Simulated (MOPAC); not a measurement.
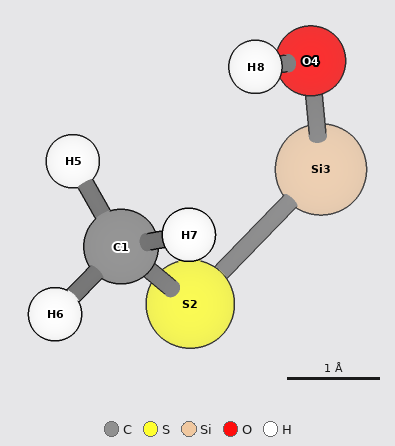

*The input geometry (ball-and-stick view, seen at a tilt; atoms are numbered from 1 in the order of the input).*

Bond lengths as drawn: C–H 1.09 Å, C–S 1.81 Å, H–O 0.96 Å, O–Si 1.65 Å and S–Si 2.16 Å.

Geometry relaxation of CH4OSSi (charge −1)

- system: CH4OSSi, charge −1, multiplicity 2
- method: PM3, unrestricted (MOPAC 23.2.5)

The geometry comes from this level: PBE0-D4/def2-TZVP.

## What the program printed
```
MOPAC v23.2.5
PM3 CALCULATION RESULTS

 *  PM3        - The PM3 Hamiltonian to be used
 *  DOUBLET    - SPIN STATE DEFINED AS A DOUBLET
 *  UHF        - UNRESTRICTED HARTREE-FOCK CALCULATION
 *
 *
 *
 *                 CHARGE ON SYSTEM = -1
 *
 *
 *
 *  LBFGS      - USE THE LBFGS GEOMETRY OPTIMIZER
 *  THREADS=1  - MULTI-THREADING NOT USED
 *  CYCLES=    - DO A MAXIMUM OF 200 STEPS
 *  GNORM      - EXIT WHEN GRADIENT NORM DROPS BELOW 1.000
 *  AUX        - OUTPUT AUXILIARY INFORMATION
GNORM=1 UHF CYCLES=200 DOUBLET LBFGS CHARGE=-1 PM3 THREADS=1 AUX(PRECISION=6)
 CH4OSSi optimise

  ATOM    CHEMICAL      BOND LENGTH      BOND ANGLE     TWIST ANGLE
 NUMBER    SYMBOL       (ANGSTROMS)      (DEGREES)       (DEGREES)
   (I)                     NA:I           NB:NA:I       NC:NB:NA:I       NA    NB    NC
     1       C          0.00000000       0.0000000       0.0000000        0     0     0
     2       S          1.81308200  *    0.0000000       0.0000000        1     0     0
     3      Si          2.16014900  *  107.1478100  *    0.0000000        2     1     0
     4       O          1.65090900  *  103.8155700  *   -0.0049300  *     3     2     1
     5       H          1.09107800  *  111.2131600  *   61.7473400  *     1     2     3
     6       H          1.08925200  *  108.2049000  * -117.7104000  *     1     5     2
     7       H          1.09114600  *  108.2035200  *  119.7200900  *     1     6     5
     8       H          0.96129900  *  121.7617300  *    0.0409100  *     4     3     2

          CARTESIAN COORDINATES

    NO.       ATOM           X           Y           Z

     1         C          0.0000      0.0000      0.0000
     2         S          1.8131      0.0000      0.0000
     3        Si          2.4500      2.0641      0.0000
     4         O          1.0343      2.9135     -0.0001
     5         H         -0.3948      0.4815     -0.8960
     6         H         -0.3254     -1.0395     -0.0008
     7         H         -0.3949      0.4801      0.8968
     8         H          0.1799      2.4730      0.0004

           Empirical Formula: C H4 O S Si  =     8 atoms

      MOLECULAR POINT GROUP   :   Cs

 DOUBLET STATE CALCULATION

          UHF CALCULATION, NO. OF ALPHA ELECTRONS =   13
                           NO. OF BETA  ELECTRONS =   12

          Geometry optimization using L-BFGS
 CYCLE:     1 TIME:   0.000 TIME LEFT:  2.00D  GRAD.:    67.122 HEAT: -94.71463
 CYCLE:     2 TIME:   0.008 TIME LEFT:  2.00D  GRAD.:    66.700 HEAT: -94.75954
 CYCLE:     3 TIME:   0.000 TIME LEFT:  2.00D  GRAD.:    17.928 HEAT: -99.48957
 CYCLE:     4 TIME:   0.000 TIME LEFT:  2.00D  GRAD.:     9.845 HEAT: -100.0574
 CYCLE:     5 TIME:   0.000 TIME LEFT:  2.00D  GRAD.:    11.008 HEAT: -100.2571
 CYCLE:     6 TIME:   0.000 TIME LEFT:  2.00D  GRAD.:    11.130 HEAT: -100.2970
 CYCLE:     7 TIME:   0.008 TIME LEFT:  2.00D  GRAD.:     4.087 HEAT: -100.3664
 CYCLE:     8 TIME:   0.000 TIME LEFT:  2.00D  GRAD.:     2.520 HEAT: -100.3957
 CYCLE:     9 TIME:   0.000 TIME LEFT:  2.00D  GRAD.:     2.094 HEAT: -100.4148
 CYCLE:    10 TIME:   0.000 TIME LEFT:  2.00D  GRAD.:     1.352 HEAT: -100.4291
 CYCLE:    11 TIME:   0.000 TIME LEFT:  2.00D  GRAD.:     3.093 HEAT: -100.4329
 CYCLE:    12 TIME:   0.000 TIME LEFT:  2.00D  GRAD.:     1.303 HEAT: -100.4380
 CYCLE:    13 TIME:   0.008 TIME LEFT:  2.00D  GRAD.:     0.250 HEAT: -100.4393

 -------------------------------------------------------------------------------
 GNORM=1 UHF CYCLES=200 DOUBLET LBFGS CHARGE=-1 PM3 THREADS=1 AUX(PRECISION=6)
 CH4OSSi optimise

     HERBERTS TEST WAS SATISFIED IN BFGS
     SCF FIELD WAS ACHIEVED

                              PM3 CALCULATION

          FINAL HEAT OF FORMATION =       -100.43931 KCAL/MOL =    -420.23808 KJ/MOL

          COSMO AREA              =        126.81 SQUARE ANGSTROMS
          COSMO VOLUME            =        121.47 CUBIC ANGSTROMS

          GRADIENT NORM           =          0.25024          =       0.08847 PER ATOM
          IONIZATION POTENTIAL    =          1.885597 EV
          ALPHA SOMO LUMO (EV)    =         -1.886  3.525
          BETA  SOMO LUMO (EV)    =         -3.355  3.923
          NO. OF ALPHA ELECTRONS  =         13
          NO. OF BETA  ELECTRONS  =         12
          MOLECULAR WEIGHT        =         92.1875         POINT GROUP:  Cs

          MOLECULAR DIMENSIONS (Angstroms)

            Atom       Atom       Distance
            H     6    O     4     4.42035
            S     2    H     7     2.43907
            H     5    H     7     1.64344

          SCF CALCULATIONS        =         14

          WALL-CLOCK TIME         =      0.031 SECONDS
          COMPUTATION TIME        =      0.034 SECONDS

  ATOM    CHEMICAL      BOND LENGTH      BOND ANGLE     TWIST ANGLE
 NUMBER    SYMBOL       (ANGSTROMS)      (DEGREES)       (DEGREES)
   (I)                     NA:I           NB:NA:I       NC:NB:NA:I       NA    NB    NC
     1       C          0.00000000       0.0000000       0.0000000        0     0     0
     2       S          1.79982241  *    0.0000000       0.0000000        1     0     0
     3      Si          2.33561283  *  104.0686100  *    0.0000000        2     1     0
     4       O          1.69262375  *  108.9237762  *   -0.1053198  *     3     2     1
     5       H          1.09646425  *  112.9058692  *   61.7563749  *     1     2     3
     6       H          1.09611051  *  107.1438004  * -120.3081313  *     1     5     2
     7       H          1.09647706  *  107.1989175  *  114.6578311  *     1     6     5
     8       H          0.94447988  *  119.9072483  *    0.0132252  *     4     3     2

                             CARTESIAN COORDINATES

   1    C        0.000000000     0.000000000     0.000000000
   2    S        1.799822413     0.000000000     0.000000000
   3   Si        2.367571641     2.265556913     0.000000000
   4    O        0.947898052     3.187236574    -0.002943176
   5    H       -0.426763964     0.477955363    -0.889755608
   6    H       -0.361137158    -1.034793449     0.015514907
   7    H       -0.427795963     0.505827261     0.873722689
   8    H        0.107113554     2.756978021    -0.004061103

           Empirical Formula: C H4 O S Si  =     8 atoms

      MOLECULAR POINT GROUP   :   Cs

          ALPHA EIGENVALUES
 -31.67518 -27.81790 -18.12733 -12.73903 -11.42989 -11.06078  -9.54243  -8.89830
  -8.55832  -6.08304  -5.01808  -4.03312  -1.88560   3.52466   4.97111   5.85509
   7.35699   7.41706   7.41809   9.38728

           BETA EIGENVALUES
 -31.62383 -27.86808 -18.33512 -12.64711 -11.40546 -11.04000  -9.45914  -8.91097
  -7.84488  -6.17296  -4.78996  -3.35549   3.92348   4.51750   5.07869   6.31749
   7.35835   7.40950   7.43293   9.44439

              NET ATOMIC CHARGES AND DIPOLE CONTRIBUTIONS

  ATOM NO.   TYPE          CHARGE      No. of ELECS.   s-Pop       p-Pop
    1          C          -0.173156        4.1732     1.14244     3.03071
    2          S          -0.357587        6.3576     1.92181     4.43577
    3         Si          -0.271359        4.2714     1.73105     2.54031
    4          O          -0.491414        6.4914     1.75208     4.73933
    5          H           0.037679        0.9623     0.96232
    6          H           0.044771        0.9552     0.95523
    7          H           0.037838        0.9622     0.96216
    8          H           0.173228        0.8268     0.82677
 DIPOLE           X         Y         Z       TOTAL
 POINT-CHG.    -1.355    -2.112     0.002     2.509
 HYBRID        -4.763    -0.144    -0.006     4.766
 SUM           -6.119    -2.256    -0.004     6.521

          ATOMIC ORBITAL ELECTRON POPULATIONS

     Atom    s        px        py        pz
    1  C   1.14244   0.99251   1.02156   1.01664
    2  S   1.92181   0.99340   1.49034   1.95203
    3 Si   1.73105   0.85783   0.57061   1.11188
    4  O   1.75208   1.22826   1.58599   1.92508
    5  H   0.96232
    6  H   0.95523
    7  H   0.96216
    8  H   0.82677

                    (SZ)    =    0.500000
                    (S**2)  =    0.778538

          ATOMIC ORBITAL SPIN POPULATIONS

    Atom   Total    s     px     py     pz
         Atomic
    1  C  0.0048  0.001  0.003  0.001 -0.000
    2  S -0.0859 -0.001 -0.007 -0.115  0.036
    3 Si  1.0457 -0.014  0.071  0.101  0.887
    4  O  0.0350  0.002 -0.016 -0.026  0.075
    5  H  0.0009  0.001
    6  H -0.0047 -0.005
    7  H  0.0009  0.001
    8  H  0.0034  0.003

 *                    *
 * JOB ENDED NORMALLY *
 *                    *

 TOTAL JOB TIME:             0.03 SECONDS

 == MOPAC DONE ==
```

## Trajectory as extended XYZ (Å, eV, eV/Å), 13 frames, from step=0 to step=12
```
8
Properties=species:S:1:pos:R:3 step=0 energy=-4.10722
C     0.0000    0.0000    0.0000
S     1.8131    0.0000    0.0000
Si    2.4500    2.0641    0.0000
O     1.0343    2.9135   -0.0001
H    -0.3948    0.4815   -0.8960
H    -0.3254   -1.0395   -0.0008
H    -0.3949    0.4801    0.8968
H     0.1799    2.4730    0.0004
8
Properties=species:S:1:pos:R:3 step=1 energy=-4.10916
C     0.0000    0.0000    0.0000
S     1.8131    0.0000    0.0000
Si    2.4502    2.0645    0.0000
O     1.0344    2.9145   -0.0001
H    -0.3948    0.4815   -0.8960
H    -0.3254   -1.0396   -0.0008
H    -0.3949    0.4801    0.8968
H     0.1801    2.4744    0.0004
8
Properties=species:S:1:pos:R:3 step=2 energy=-4.31428
C     0.0000    0.0000    0.0000
S     1.8103    0.0000    0.0000
Si    2.4867    2.1568    0.0000
O     1.0902    3.1332   -0.0004
H    -0.3980    0.4825   -0.8980
H    -0.3247   -1.0472   -0.0019
H    -0.4103    0.4814    0.8929
H     0.2273    2.7598   -0.0001
8
Properties=species:S:1:pos:R:3 step=3 energy=-4.33890
C     0.0000    0.0000    0.0000
S     1.8070    0.0000    0.0000
Si    2.4826    2.2012    0.0000
O     1.1052    3.1975   -0.0004
H    -0.3991    0.4823   -0.8979
H    -0.3258   -1.0467   -0.0011
H    -0.4164    0.4851    0.8880
H     0.2368    2.8320   -0.0001
8
Properties=species:S:1:pos:R:3 step=4 energy=-4.34756
C     0.0000    0.0000    0.0000
S     1.8051    0.0000    0.0000
Si    2.4405    2.2442    0.0000
O     1.0622    3.2199   -0.0004
H    -0.4024    0.4818   -0.8976
H    -0.3340   -1.0437    0.0020
H    -0.4221    0.4962    0.8799
H     0.2074    2.8380   -0.0001
8
Properties=species:S:1:pos:R:3 step=5 energy=-4.34929
C     0.0000    0.0000    0.0000
S     1.8033    0.0000    0.0000
Si    2.4013    2.2709    0.0000
O     1.0079    3.2283   -0.0004
H    -0.4057    0.4811   -0.8968
H    -0.3416   -1.0405    0.0048
H    -0.4252    0.5046    0.8736
H     0.1467    2.8211   -0.0001
8
Properties=species:S:1:pos:R:3 step=6 energy=-4.35230
C     0.0000    0.0000    0.0000
S     1.8037    0.0000    0.0000
Si    2.4000    2.2623    0.0000
O     1.0027    3.2124   -0.0004
H    -0.4059    0.4811   -0.8967
H    -0.3419   -1.0404    0.0048
H    -0.4240    0.5039    0.8745
H     0.1491    2.8043   -0.0001
8
Properties=species:S:1:pos:R:3 step=7 energy=-4.35357
C     0.0000    0.0000    0.0000
S     1.8035    0.0000    0.0000
Si    2.3834    2.2623    0.0000
O     0.9749    3.1971   -0.0005
H    -0.4080    0.4807   -0.8962
H    -0.3455   -1.0392    0.0061
H    -0.4239    0.5062    0.8735
H     0.1289    2.7786   -0.0002
8
Properties=species:S:1:pos:R:3 step=8 energy=-4.35440
C     0.0000    0.0000    0.0000
S     1.8028    0.0000    0.0000
Si    2.3572    2.2676    0.0000
O     0.9327    3.1812   -0.0007
H    -0.4126    0.4800   -0.8951
H    -0.3519   -1.0372    0.0085
H    -0.4247    0.5094    0.8720
H     0.0954    2.7463   -0.0006
8
Properties=species:S:1:pos:R:3 step=9 energy=-4.35502
C     0.0000    0.0000    0.0000
S     1.8020    0.0000    0.0000
Si    2.3570    2.2685    0.0000
O     0.9312    3.1811   -0.0014
H    -0.4186    0.4789   -0.8928
H    -0.3560   -1.0361    0.0104
H    -0.4257    0.5066    0.8734
H     0.0942    2.7448   -0.0016
8
Properties=species:S:1:pos:R:3 step=10 energy=-4.35518
C     0.0000    0.0000    0.0000
S     1.7976    0.0000    0.0000
Si    2.3651    2.2654    0.0000
O     0.9453    3.1863   -0.0029
H    -0.4286    0.4784   -0.8907
H    -0.3625   -1.0370    0.0161
H    -0.4284    0.5064    0.8756
H     0.1045    2.7554   -0.0040
8
Properties=species:S:1:pos:R:3 step=11 energy=-4.35541
C     0.0000    0.0000    0.0000
S     1.7992    0.0000    0.0000
Si    2.3692    2.2653    0.0000
O     0.9503    3.1885   -0.0031
H    -0.4284    0.4773   -0.8885
H    -0.3619   -1.0338    0.0162
H    -0.4280    0.5045    0.8736
H     0.1089    2.7591   -0.0044
8
Properties=species:S:1:pos:R:3 step=12 energy=-4.35546
C     0.0000    0.0000    0.0000
S     1.7998    0.0000    0.0000
Si    2.3676    2.2656    0.0000
O     0.9479    3.1872   -0.0029
H    -0.4268    0.4780   -0.8898
H    -0.3611   -1.0348    0.0155
H    -0.4278    0.5058    0.8737
H     0.1071    2.7570   -0.0041
```

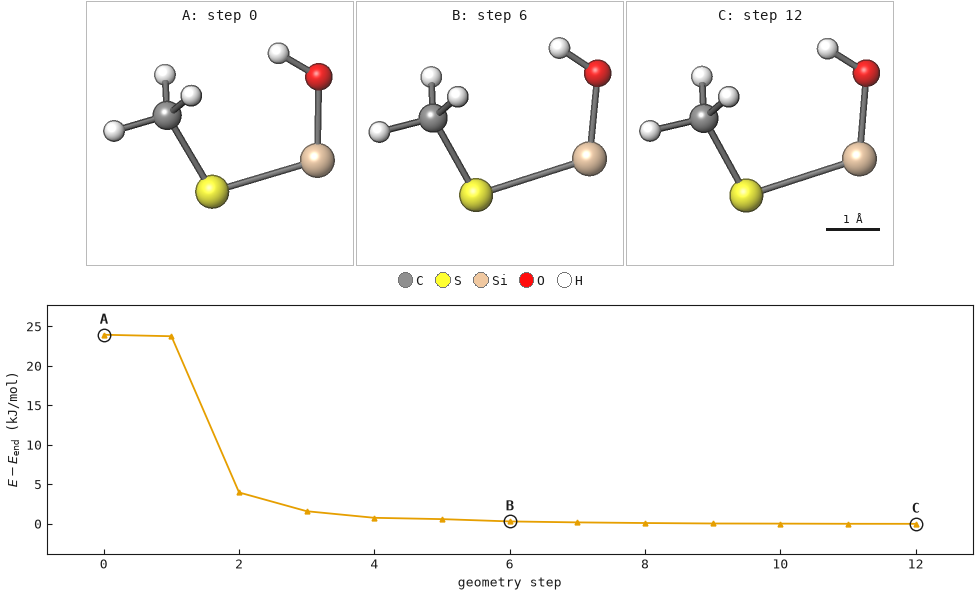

*Frames of the relaxation (ball-and-stick view, seen at a tilt) above the curves, on which the letters mark them (steps are counted from 0).*

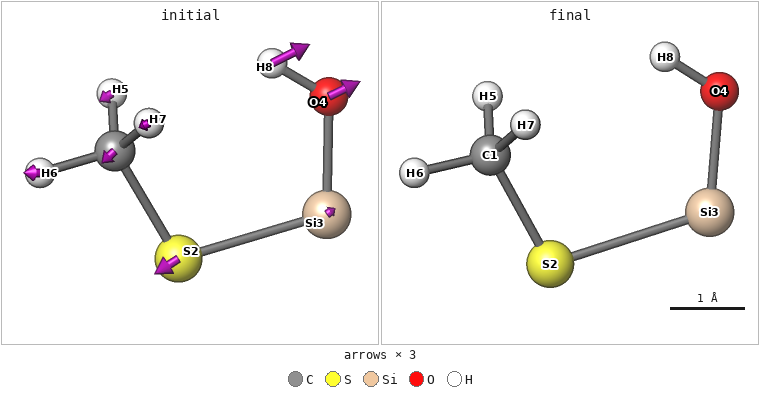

*Before (left) and after (right) the relaxation, at one scale (ball-and-stick view, seen at a tilt). The pink arrows give the displacements, magnified 3 times.*

H8 moves most after the best rigid fit: 0.20 Å. By element the largest moves are H 0.20 Å, O 0.16 Å, S 0.13 Å, C 0.09 Å, Si 0.05 Å. Among the contacts that change: S2–Si3 2.160 → 2.336 Å, Si3–O4 1.651 → 1.693 Å, O4–H8 0.961 → 0.944 Å, C1–S2 1.813 → 1.800 Å. Among the angles that change: S2–Si3–O4 103.8° → 108.9°, H5–C1–H7 110.5° → 107.1°, C1–S2–Si3 107.1° → 104.1°. After 12 geometry steps the energy has fallen by 24.0 kJ/mol. (Atoms are counted from 1 in the order of the input.)

The run was set up as follows.

## The input (ch4ossi.mop)
```
GNORM=1 UHF CYCLES=200 DOUBLET LBFGS CHARGE=-1 PM3 THREADS=1 AUX(PRECISION=6)
CH4OSSi optimise

C     0.000000  0    0.000000  0    0.000000  0   0   0   0
S     1.813082  1    0.000000  0    0.000000  0   1   0   0
Si    2.160149  1  107.147810  1    0.000000  0   2   1   0
O     1.650909  1  103.815570  1   -0.004930  1   3   2   1
H     1.091078  1  111.213160  1   61.747340  1   1   2   3
H     1.089252  1  108.204900  1 -117.710400  1   1   5   2
H     1.091146  1  108.203520  1  119.720090  1   1   6   5
H     0.961299  1  121.761730  1    0.040910  1   4   3   2
```

Command:
```bash
mopac ch4ossi.mop
```

## Results in brief

- outcome: converged
- heat of formation: −100.44 kcal/mol
- basis functions: 20
- ⟨S²⟩: 0.779
- hardware: 1 thread of Arm Neoverse N1, 54 GiB of memory available, shared host
- peak memory: 0.074 GiB

## Notes

MOPAC's energies along a path are heats of formation.
